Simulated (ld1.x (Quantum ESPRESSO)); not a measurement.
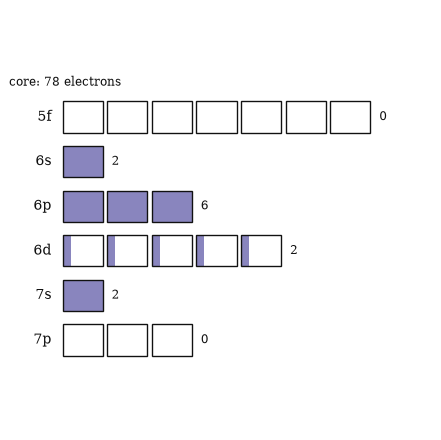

**Figure 1.** The valence shells of the reference configuration: a box for each of the 2l + 1 orbitals, shaded by the share of the shell that is filled, with the electron count at the right.

**Th: pseudopotential generation**

- system: thorium (Th, Z = 90), core [Xe] 4f14 5d10, reference valence 5f0 6s2 6p6 6d2 7s2 7p0, valence charge 12.
- method: RRKJ potential, PBEsol, scalar-relativistic, made with ld1.x (Quantum ESPRESSO) 7.5

## The input
```
 &input
   title='Th', zed=90., rel=1, dft='PBESOL', iswitch=3,
   config='[Rn] 5f0 6d2 7s2 7p0',
   nld=4, rlderiv=2.90, eminld=-5.0, emaxld=5.0, deld=0.02
 /
 &inputp
   pseudotype=2, tm=.false., lloc=2,
   nlcc=.true., new_core_ps=.true.,
   file_pseudopw='Th.UPF', file_wfcaegen='ae.wfc', file_wfcncgen='nc.wfc', file_beta='beta', file_chi='chi'
 /
4
6S  1  0   2.00   0.00  1.95  1.95  0.0
6P  2  1   6.00   0.00  1.95  1.95  0.0
5F  4  3   0.00   0.00  1.75  1.75  0.0
6D  3  2   2.00   0.00  2.65  2.65  0.0
 &test
   configts(1)='5f0 6s2 6p6 6d2 7s2 7p0'
 /
```

Launched with:
```bash
ld1.x < Th.in > Th.out
```

## Output
```
     Program LD1 v.7.5
     --------------------------- All-electron run ----------------------------

     Th
     scalar relativistic calculation

     atomic number is 90.00
     dft =PBESOL   lsd =0 sic =0 latt =0  beta=0.20 tr2=1.0E-14
     Exchange-correlation= PBESOL
                           (   1   4  10   8   0   0   0)
     mesh =1289 r(mesh) =  99.50325 a.u. xmin = -7.00 dx = 0.01250
     1 Ry =  13.60569312 eV, c = 137.03599908

     n l     nl                  e(Ry)          e(Ha)          e(eV)
     1 0     1S 1( 2.00)     -8086.9068     -4043.4534   -110027.9727
     2 0     2S 1( 2.00)     -1499.5987      -749.7993    -20403.0791
     2 1     2P 1( 6.00)     -1254.4342      -627.2171    -17067.4473
     3 0     3S 1( 2.00)      -375.8344      -187.9172     -5113.4872
     3 1     3P 1( 6.00)      -307.4236      -153.7118     -4182.7110
     4 0     4S 1( 2.00)       -94.4668       -47.2334     -1285.2857
     4 1     4P 1( 6.00)       -72.1101       -36.0551      -981.1081
     3 2     3D 1(10.00)      -246.2115      -123.1057     -3349.8781
     5 0     5S 1( 2.00)       -20.8172       -10.4086      -283.2325
     5 1     5P 1( 6.00)       -14.0008        -7.0004      -190.4900
     4 2     4D 1(10.00)       -48.9815       -24.4908      -666.4275
     6 0     6S 1( 2.00)        -3.3777        -1.6888       -45.9557
     5 2     5D 1(10.00)        -6.6788        -3.3394       -90.8691
     4 3     4F 1(14.00)       -24.2129       -12.1065      -329.4336
     6 1     6P 1( 6.00)        -1.7161        -0.8581       -23.3489
     5 3     5F 1( 0.00)        -0.2821        -0.1411        -3.8384
     6 2     6D 1( 2.00)        -0.2280        -0.1140        -3.1025
     7 0     7S 1( 2.00)        -0.3269        -0.1634        -4.4474
     7 1     7P 1( 0.00)        -0.0903        -0.0451        -1.2283

     final scf error:  4.1E-15 reached in  27 iterations

     Etot =  -52882.097885 Ry,  -26441.048942 Ha, -719497.595521 eV

     Ekin =   61710.313334 Ry,   30855.156667 Ha,  839611.585741 eV
     Encl = -133445.651420 Ry,  -66722.825710 Ha,-1815620.581815 eV
     Eh   =   19747.078506 Ry,    9873.539253 Ha,  268672.690233 eV
     Exc  =    -893.838305 Ry,    -446.919153 Ha,  -12161.289681 eV

     normalization and overlap integrals

     s(1S/1S) =  1.000000  <r> =   0.0141  <r2> =    0.0003  r(max) =   0.0084
     s(2S/2S) =  1.000000  <r> =   0.0592  <r2> =    0.0042  r(max) =   0.0498
     s(2P/2P) =  1.000000  <r> =   0.0549  <r2> =    0.0037  r(max) =   0.0423
     s(3S/3S) =  1.000000  <r> =   0.1527  <r2> =    0.0267  r(max) =   0.1405
     s(3P/3P) =  1.000000  <r> =   0.1565  <r2> =    0.0284  r(max) =   0.1441
     s(4S/4S) =  1.000000  <r> =   0.3317  <r2> =    0.1241  r(max) =   0.3167
     s(4P/4P) =  1.000000  <r> =   0.3566  <r2> =    0.1443  r(max) =   0.3371
     s(3D/3D) =  1.000000  <r> =   0.1422  <r2> =    0.0236  r(max) =   0.1165
     s(5S/5S) =  1.000000  <r> =   0.6970  <r2> =    0.5429  r(max) =   0.6621
     s(5P/5P) =  1.000000  <r> =   0.7849  <r2> =    0.6911  r(max) =   0.7318
     s(4D/4D) =  1.000000  <r> =   0.3708  <r2> =    0.1582  r(max) =   0.3371
     s(6S/6S) =  1.000000  <r> =   1.5330  <r2> =    2.6230  r(max) =   1.4017
     s(5D/5D) =  1.000000  <r> =   0.9289  <r2> =    0.9799  r(max) =   0.8292
     s(4F/4F) =  1.000000  <r> =   0.3703  <r2> =    0.1610  r(max) =   0.2975
     s(6P/6P) =  1.000000  <r> =   1.8770  <r2> =    3.9612  r(max) =   1.6698
     s(5F/5F) =  1.000000  <r> =   1.6003  <r2> =    3.2146  r(max) =   1.1476
     s(6D/6D) =  1.000000  <r> =   3.1439  <r2> =   11.6693  r(max) =   2.4295
     s(7S/7S) =  1.000000  <r> =   4.0449  <r2> =   18.4394  r(max) =   3.5349
     s(7P/7P) =  1.000000  <r> =   5.9025  <r2> =   40.0019  r(max) =   4.8317

     ------------------------ End of All-electron run ------------------------

     --------------------- Generating NC pseudopotential ---------------------

      Generating local pot.: lloc=2, matching radius rcloc =   2.6500

      Computing core charge for nlcc:

       r > 1.25 : true rho core
      Core charge pseudized with two Bessel functions
      Integrated core pseudo-charge :  26.92

      Wfc   6S  rcut= 1.964  Estimated cut-off energy=       34.10 Ry
     l=   0 Node at 0.53536331
      This function has    1 nodes for 0 < r <    1.964

 %%%%%%%%%%%%%%%%%%%%%%%%%%%%%%%%%%%%%%%%%%%%%%%%%%%%%%%%%%%%%%%%%%%%%%%%%%%%%%
     Error in routine compute_phi (1):
     phi has nodes before r_c
 %%%%%%%%%%%%%%%%%%%%%%%%%%%%%%%%%%%%%%%%%%%%%%%%%%%%%%%%%%%%%%%%%%%%%%%%%%%%%%

     stopping ...
```

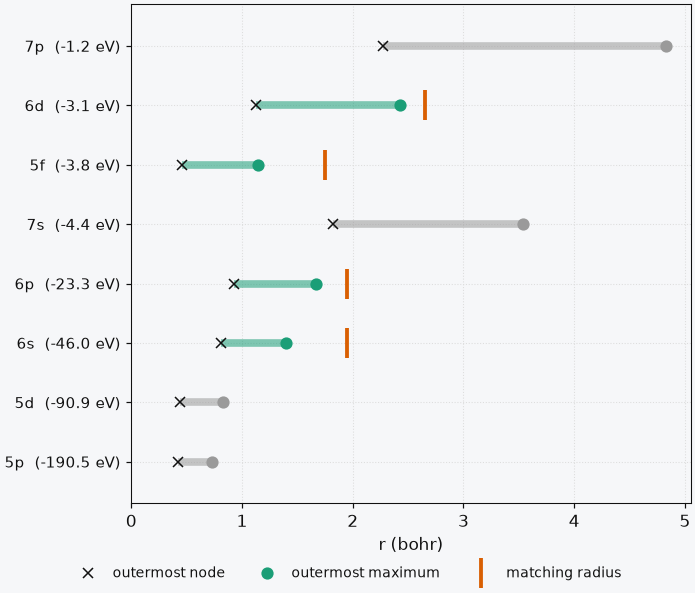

**Figure 2.** Outer shells of the all-electron reference atom: each bar runs from the outermost node (or the nucleus) to the outermost maximum of u(r); the tick is the radius chosen for the pseudo-wave. Shells without a tick have no pseudo-wave of their own. Levels, nodes and maxima are from ld1.x, scalar-relativistic.

- Radii against the shells: 6s: 1.95 bohr, outside the maximum; 6p: 1.95 bohr, outside the maximum; 5f: 1.75 bohr, outside the maximum; 6d: 2.65 bohr, outside the maximum.

## What the run reported

- outcome: ended with an error
- hardware: 1 CPU thread, shared host

## What went wrong

The generator stopped with the message “compute_phi: phi has nodes before r_c”. In words: the RRKJ expansion in Bessel functions gave a pseudo-wave with a node inside its radius.

Run time: the run behind this lasted 0.14 s of wall time on one thread (processor not recorded).
